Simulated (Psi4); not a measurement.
Run report: AlH2O2F, energy and gradient calculation

- system: AlH2O2F
- method: HF/def2-SVP, RHF (Psi4 1.11)

The geometry comes from this level: PBE0-D4/def2-TZVP.

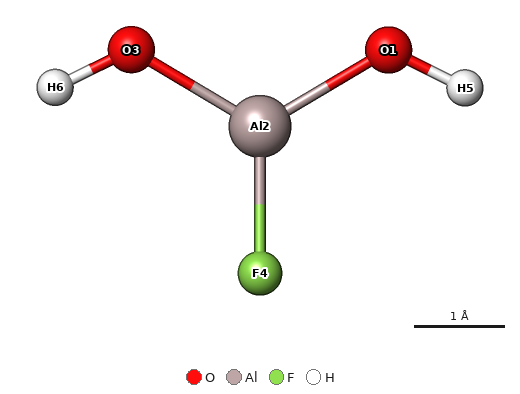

*The input geometry (ball-and-stick view, seen on its broad side; atoms are numbered from 1 in the order of the input). Sticks mark near contacts.*

## Input file (job.py)
```python
import psi4

psi4.set_memory('1600 MB')
psi4.set_num_threads(1)
psi4.core.set_output_file('psi4.out', False)

molecule = psi4.geometry("""
O     -0.572600     1.327600    -0.678800
Al    -0.045500    -0.145500    -0.067500
O      1.058000    -0.139600     1.199000
F     -0.598500    -1.564400    -0.695900
H     -1.198300     1.397500    -1.397100
H      1.399100    -0.939600     1.594000
symmetry c1
""")

options = {'basis': 'def2-SVP', 'scf_type': 'df', 'basis_guess': True}
psi4.set_options(options)

e_tot, wfn = psi4.gradient("hf", return_wfn=True)
print('gradient / Eh bohr^-1')
print(e_tot.np.round(6))
print(f'energy = {wfn.energy():.10f} Eh')
```

Machine: 1 thread of Intel Xeon (Granite Rapids), 12 GiB of memory available, shared host.

Command:
```bash
python job.py
```

## Output
```
gradient() will perform analytic gradient computation.

  //>>>>>>>>>>>>>>>>>>>>>>>>>>>>>>>>>>>//
  //    Guess SCF, def2-sv_p_ Basis    //
  //<<<<<<<<<<<<<<<<<<<<<<<<<<<<<<<<<<<//

   => Loading Basis Set <=

    Name: DEF2-SV_P_
    Role: ORBITAL
    Keyword: BASIS

         ---------------------------------------------------------
                           SCF Castup computation
         ---------------------------------------------------------
                                   SCF
                              RHF Reference
                        1 Threads,   1525 MiB Core
         ---------------------------------------------------------

  ==> Geometry <==

    Molecular point group: c1
    Full point group: C1

    Geometry (in Angstrom), charge = 0, multiplicity = 1:

       Center              X                  Y                   Z               Mass
    ------------   -----------------  -----------------  -----------------  -----------------
         O           -0.514690678332     1.504925741828    -0.597244546562    15.994914619570
         AL           0.012409321668     0.031825741828     0.014055453438    26.981538530000
         O            1.115909321668     0.037725741828     1.280555453438    15.994914619570
         F           -0.540590678332    -1.387074258172    -0.614344546562    18.998403162730
         H           -1.140390678332     1.574825741828    -1.315544546562     1.007825032230
         H            1.457009321668    -0.762274258172     1.675555453438     1.007825032230

  Running in c1 symmetry.

  Rotational constants: A =      0.22352  B =      0.21797  C =      0.11036 [cm^-1]
  Rotational constants: A =   6701.10426  B =   6534.46854  C =   3308.36872 [MHz]
  Nuclear repulsion =  161.360137223680454

  Charge       = 0
  Multiplicity = 1
  Electrons    = 40
  Nalpha       = 20
  Nbeta        = 20

  ==> Algorithm <==

  SCF Algorithm Type is DF.
  DIIS enabled.
  MOM disabled.
  Fractional occupation disabled.
  Guess Type is SAD.
  Energy threshold   = 1.00e-08
  Density threshold  = 1.00e-08
  Integral threshold = 1.00e-12

  ==> Primary Basis <==

  Basis Set: DEF2-SV_P_
    Blend: DEF2-SV_P_
    Number of shells: 30
    Number of basis functions: 64
    Number of Cartesian functions: 68
    Spherical Harmonics?: true
    Max angular momentum: 2

   => Loading Basis Set <=

    Name: (DEF2-SV_P_ AUX)
    Role: JKFIT
    Keyword: DF_BASIS_SCF

  ==> Integral Setup <==

  DFHelper Memory: AOs need 0.014 GiB; user supplied 1.118 GiB.
  SCF_SUBTYPE=INCORE selected. In-core MEM_DF algorithm will be used.
  Using in-core AOs.

  ==> MemDFJK: Density-Fitted J/K Matrices <==

    J tasked:                   Yes
    K tasked:                   Yes
    wK tasked:                   No
    Memory [MiB]:              1144
    Algorithm:                 Core
    Schwarz Cutoff:           1E-12
    Mask sparsity (%):       1.7578
    Fitting Condition:        1E-10

   => Auxiliary Basis Set <=

  Basis Set: (DEF2-SV_P_ AUX)
    Blend: DEF2-UNIVERSAL-JKFIT
    Number of shells: 125
    Number of basis functions: 395
    Number of Cartesian functions: 474
    Spherical Harmonics?: true
    Max angular momentum: 4

  Minimum eigenvalue in the overlap matrix is 2.6539049788E-02.
  Reciprocal condition number of the overlap matrix is 6.9224428870E-03.
    Using symmetric orthogonalization.

  ==> Pre-Iterations <==

  SCF Guess: Superposition of Atomic Densities via on-the-fly atomic UHF (no occupation information).

   -------------------------
    Irrep   Nso     Nmo
   -------------------------
     A         64      64
   -------------------------
    Total      64      64
   -------------------------

  ==> Iterations <==

                           Total Energy        Delta E     RMS |[F,P]|

   @DF-RHF iter SAD:  -490.63607134057503   -4.90636e+02   0.00000e+00
   @DF-RHF iter   1:  -491.92901062655591   -1.29294e+00   1.14301e-02 ADIIS/DIIS
   @DF-RHF iter   2:  -492.05946531482414   -1.30455e-01   7.44537e-03 ADIIS/DIIS
   @DF-RHF iter   3:  -492.13752221203282   -7.80569e-02   4.97298e-04 ADIIS/DIIS
   @DF-RHF iter   4:  -492.13814794984609   -6.25738e-04   1.29780e-04 ADIIS/DIIS
   @DF-RHF iter   5:  -492.13818351789791   -3.55681e-05   4.59316e-05 DIIS
   @DF-RHF iter   6:  -492.13818772252733   -4.20463e-06   1.02389e-05 DIIS
   @DF-RHF iter   7:  -492.13818814874338   -4.26216e-07   1.66679e-06 DIIS
   @DF-RHF iter   8:  -492.13818816459980   -1.58564e-08   3.72073e-07 DIIS
   @DF-RHF iter   9:  -492.13818816532682   -7.27027e-10   8.68435e-08 DIIS
   @DF-RHF iter  10:  -492.13818816537008   -4.32578e-11   1.95333e-08 DIIS
   @DF-RHF iter  11:  -492.13818816537258   -2.50111e-12   3.38394e-09 DIIS
  Energy and wave function converged.

  ==> Post-Iterations <==

    Orbital Energies [Eh]
    ---------------------

    Doubly Occupied:

       1A    -58.482756     2A    -26.249566     3A    -20.536909
       4A    -20.536875     5A     -4.915598     6A     -3.236260
       7A     -3.235246     8A     -3.233955     9A     -1.515524
      10A     -1.299337    11A     -1.289854    12A     -0.714029
      13A     -0.670452    14A     -0.664055    15A     -0.631538
      16A     -0.629130    17A     -0.535259    18A     -0.521755
      19A     -0.519224    20A     -0.500133

    Virtual:

      21A      0.084792    22A      0.132984    23A      0.186255
      24A      0.221156    25A      0.248760    26A      0.294463
      27A      0.360065    28A      0.466522    29A      0.552960
      30A      0.610625    31A      0.691353    32A      0.695127
      33A      0.830902    34A      0.937622    35A      0.961649
      36A      1.057161    37A      1.145916    38A      1.262965
      39A      1.305434    40A      1.319083    41A      1.319647
      42A      1.424708    43A      1.484098    44A      1.518136
      45A      1.584421    46A      1.614453    47A      1.689564
      48A      1.734178    49A      2.082546    50A      2.940875
      51A      2.967115    52A      2.999413    53A      3.049596
      54A      3.065190    55A      3.109800    56A      3.360998
      57A      3.408025    58A      3.414132    59A      3.487042
      60A      3.487109    61A      3.520853    62A      3.559218
      63A      3.689310    64A      3.939059

    Final Occupation by Irrep:
              A
    DOCC [    20 ]
    NA   [    20 ]
    NB   [    20 ]

  @DF-RHF Final Energy:  -492.13818816537258

   => Energetics <=

    Nuclear Repulsion Energy =            161.3601372236804536
    One-Electron Energy =               -1007.1617393130206892
    Two-Electron Energy =                 353.6634139239676529
    Total Energy =                       -492.1381881653725827

Computation Completed

  //>>>>>>>>>>>>>>>>>>>>>>>>>>>>>>>>>>>//
  //                 HF                //
  //<<<<<<<<<<<<<<<<<<<<<<<<<<<<<<<<<<<//

   => Loading Basis Set <=

    Name: DEF2-SVP
    Role: ORBITAL
    Keyword: BASIS

         ---------------------------------------------------------
                                   SCF
                              RHF Reference
                        1 Threads,   1525 MiB Core
         ---------------------------------------------------------

  ==> Geometry <==

    Molecular point group: c1
    Full point group: C1

    Geometry (in Angstrom), charge = 0, multiplicity = 1:

       Center              X                  Y                   Z               Mass
    ------------   -----------------  -----------------  -----------------  -----------------
         O           -0.514690678332     1.504925741828    -0.597244546562    15.994914619570
         AL           0.012409321668     0.031825741828     0.014055453438    26.981538530000
         O            1.115909321668     0.037725741828     1.280555453438    15.994914619570
         F           -0.540590678332    -1.387074258172    -0.614344546562    18.998403162730
         H           -1.140390678332     1.574825741828    -1.315544546562     1.007825032230
         H            1.457009321668    -0.762274258172     1.675555453438     1.007825032230

  Running in c1 symmetry.

  Rotational constants: A =      0.22352  B =      0.21797  C =      0.11036 [cm^-1]
  Rotational constants: A =   6701.10426  B =   6534.46854  C =   3308.36872 [MHz]
  Nuclear repulsion =  161.360137223680454

  Charge       = 0
  Multiplicity = 1
  Electrons    = 40
  Nalpha       = 20
  Nbeta        = 20

  ==> Algorithm <==

  SCF Algorithm Type is DF.
  DIIS enabled.
  MOM disabled.
  Fractional occupation disabled.
  Guess Type is SAD.
  Energy threshold   = 1.00e-08
  Density threshold  = 1.00e-08
  Integral threshold = 1.00e-12

  ==> Primary Basis <==

  Basis Set: DEF2-SVP
    Blend: DEF2-SVP
    Number of shells: 32
    Number of basis functions: 70
    Number of Cartesian functions: 74
    Spherical Harmonics?: true
    Max angular momentum: 2

   => Loading Basis Set <=

    Name: (DEF2-SVP AUX)
    Role: JKFIT
    Keyword: DF_BASIS_SCF

  Computing basis projection from DEF2-SV_P_ to DEF2-SVP

  ==> Integral Setup <==

  DFHelper Memory: AOs need 0.016 GiB; user supplied 1.118 GiB.
  SCF_SUBTYPE=INCORE selected. In-core MEM_DF algorithm will be used.
  Using in-core AOs.

  ==> MemDFJK: Density-Fitted J/K Matrices <==

    J tasked:                   Yes
    K tasked:                   Yes
    wK tasked:                   No
    Memory [MiB]:              1144
    Algorithm:                 Core
    Schwarz Cutoff:           1E-12
    Mask sparsity (%):       1.7143
    Fitting Condition:        1E-10

   => Auxiliary Basis Set <=

  Basis Set: (DEF2-SVP AUX)
    Blend: DEF2-UNIVERSAL-JKFIT
    Number of shells: 125
    Number of basis functions: 395
    Number of Cartesian functions: 474
    Spherical Harmonics?: true
    Max angular momentum: 4

  Minimum eigenvalue in the overlap matrix is 2.3550171461E-02.
  Reciprocal condition number of the overlap matrix is 6.0310218111E-03.
    Using symmetric orthogonalization.

  ==> Pre-Iterations <==

  SCF Guess: Orbitals guess was supplied from a previous computation.

   -------------------------
    Irrep   Nso     Nmo
   -------------------------
     A         70      70
   -------------------------
    Total      70      70
   -------------------------

  ==> Iterations <==

                           Total Energy        Delta E     RMS |[F,P]|

   @DF-RHF iter   0:  -492.13818816569528   -4.92138e+02   3.73993e-03
   @DF-RHF iter   1:  -492.15950357326193   -2.13154e-02   4.65305e-04 ADIIS/DIIS
   @DF-RHF iter   2:  -492.15994899456047   -4.45421e-04   8.46566e-05 DIIS
   @DF-RHF iter   3:  -492.15996970670830   -2.07121e-05   2.16687e-05 DIIS
   @DF-RHF iter   4:  -492.15997092298426   -1.21628e-06   9.46081e-06 DIIS
   @DF-RHF iter   5:  -492.15997118453782   -2.61554e-07   1.98912e-06 DIIS
   @DF-RHF iter   6:  -492.15997120222517   -1.76873e-08   3.58030e-07 DIIS
   @DF-RHF iter   7:  -492.15997120298175   -7.56586e-10   1.12903e-07 DIIS
   @DF-RHF iter   8:  -492.15997120301836   -3.66072e-11   3.56300e-08 DIIS
   @DF-RHF iter   9:  -492.15997120302353   -5.17275e-12   6.19948e-09 DIIS
  Energy and wave function converged.

  ==> Post-Iterations <==

    Orbital Energies [Eh]
    ---------------------

    Doubly Occupied:

       1A    -58.480815     2A    -26.248302     3A    -20.539079
       4A    -20.539042     5A     -4.913959     6A     -3.234616
       7A     -3.233557     8A     -3.232287     9A     -1.514241
      10A     -1.297073    11A     -1.287468    12A     -0.712259
      13A     -0.669115    14A     -0.661640    15A     -0.630268
      16A     -0.627897    17A     -0.534278    18A     -0.520560
      19A     -0.517802    20A     -0.498680

    Virtual:

      21A      0.085390    22A      0.133289    23A      0.187640
      24A      0.222463    25A      0.248180    26A      0.295540
      27A      0.359834    28A      0.465914    29A      0.552783
      30A      0.611711    31A      0.691101    32A      0.692546
      33A      0.830357    34A      0.897093    35A      0.929743
      36A      1.042418    37A      1.100909    38A      1.261020
      39A      1.290313    40A      1.311144    41A      1.312434
      42A      1.406353    43A      1.414225    44A      1.476507
      45A      1.585442    46A      1.593467    47A      1.611445
      48A      1.726971    49A      1.731153    50A      1.763066
      51A      1.984357    52A      2.012071    53A      2.118372
      54A      2.582729    55A      2.599063    56A      3.025338
      57A      3.106830    58A      3.159652    59A      3.283303
      60A      3.338769    61A      3.354192    62A      3.424474
      63A      3.488320    64A      3.503799    65A      3.523245
      66A      3.563417    67A      3.719691    68A      3.927084
      69A      4.092352    70A      4.138397

    Final Occupation by Irrep:
              A
    DOCC [    20 ]
    NA   [    20 ]
    NB   [    20 ]

  @DF-RHF Final Energy:  -492.15997120302353

   => Energetics <=

    Nuclear Repulsion Energy =            161.3601372236804536
    One-Electron Energy =               -1007.2543439211597160
    Two-Electron Energy =                 353.7342354944557314
    Total Energy =                       -492.1599712030235310

Computation Completed

Properties will be evaluated at   0.000000,   0.000000,   0.000000 [a0]

Properties computed using the SCF density matrix

 Multipole Moments:

 ------------------------------------------------------------------------------------
     Multipole            Electronic (a.u.)      Nuclear  (a.u.)        Total (a.u.)
 ------------------------------------------------------------------------------------

 L = 1.  Multiply by 2.5417464519 to convert [e a0] to [Debye]
 Dipole X            :         -0.9421550            0.7981690           -0.1439860
 Dipole Y            :         -2.4174661            2.0481412           -0.3693249
 Dipole Z            :         -1.0710513            0.9072918           -0.1637595
 Magnitude           :                                                    0.4288939

 ------------------------------------------------------------------------------------

	total time  =          1 seconds =       0.02 minutes

         ------------------------------------------------------------
                                   SCF GRAD
         ------------------------------------------------------------

  ==> Geometry <==

    Molecular point group: c1
    Full point group: C1

    Geometry (in Angstrom), charge = 0, multiplicity = 1:

       Center              X                  Y                   Z               Mass
    ------------   -----------------  -----------------  -----------------  -----------------
         O           -0.514690678332     1.504925741828    -0.597244546562    15.994914619570
         AL           0.012409321668     0.031825741828     0.014055453438    26.981538530000
         O            1.115909321668     0.037725741828     1.280555453438    15.994914619570
         F           -0.540590678332    -1.387074258172    -0.614344546562    18.998403162730
         H           -1.140390678332     1.574825741828    -1.315544546562     1.007825032230
         H            1.457009321668    -0.762274258172     1.675555453438     1.007825032230

  Nuclear repulsion =  161.360137223680482

  ==> Basis Set <==

  Basis Set: DEF2-SVP
    Blend: DEF2-SVP
    Number of shells: 32
    Number of basis functions: 70
    Number of Cartesian functions: 74
    Spherical Harmonics?: true
    Max angular momentum: 2

  ==> DFJKGrad: Density-Fitted SCF Gradients <==

    Gradient:                    1
    J tasked:                  Yes
    K tasked:                  Yes
    wK tasked:                  No
    Integrals threads:           1
    Memory [MiB]:             1144
    Schwarz Cutoff:          1E-12
    Fitting Condition:       1E-10

   => Auxiliary Basis Set <=

  Basis Set: (DEF2-SVP AUX)
    Blend: DEF2-UNIVERSAL-JKFIT
    Number of shells: 125
    Number of basis functions: 395
    Number of Cartesian functions: 474
    Spherical Harmonics?: true
    Max angular momentum: 4

  -Total Gradient:
     Atom            X                  Y                   Z
    ------   -----------------  -----------------  -----------------
       1        0.012147204710     0.004869456708     0.013920191404
       2       -0.002572064230    -0.006532440338    -0.002932056244
       3       -0.003012420369     0.018536090940    -0.003535734607
       4       -0.000192685535    -0.000494128976    -0.000216192200
       5       -0.009855989718    -0.002184345473    -0.011299604884
       6        0.003485955142    -0.014194632862     0.004063396533

	total time  =          0 seconds =       0.00 minutes
```

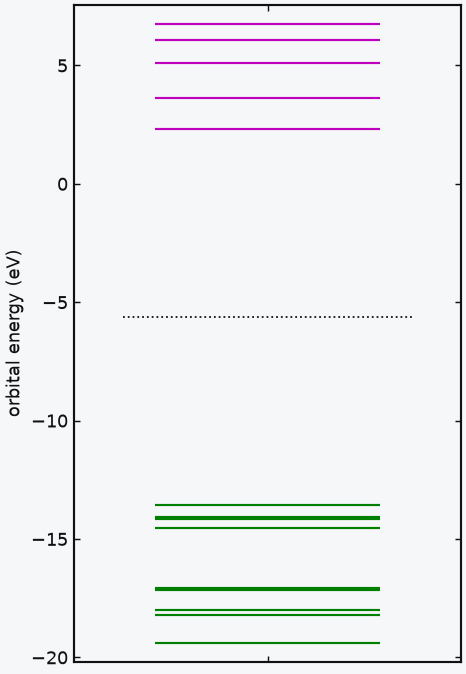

*Orbital energies near the frontier; the dotted line parts filled from empty levels, and levels within 0.02 eV of each other stand side by side.*

Highest filled −13.57 eV, lowest empty 2.32 eV, 15.89 eV apart.

## Results in brief

```csv
quantity,value
outcome,converged
total energy,−492.159971 hartree
basis functions,70
largest force,0.983 eV/Å
HOMO,−13.57 eV
LUMO,2.32 eV
dipole moment,1.09 D
wall time,1.8 s
peak memory,0.22 GiB
```
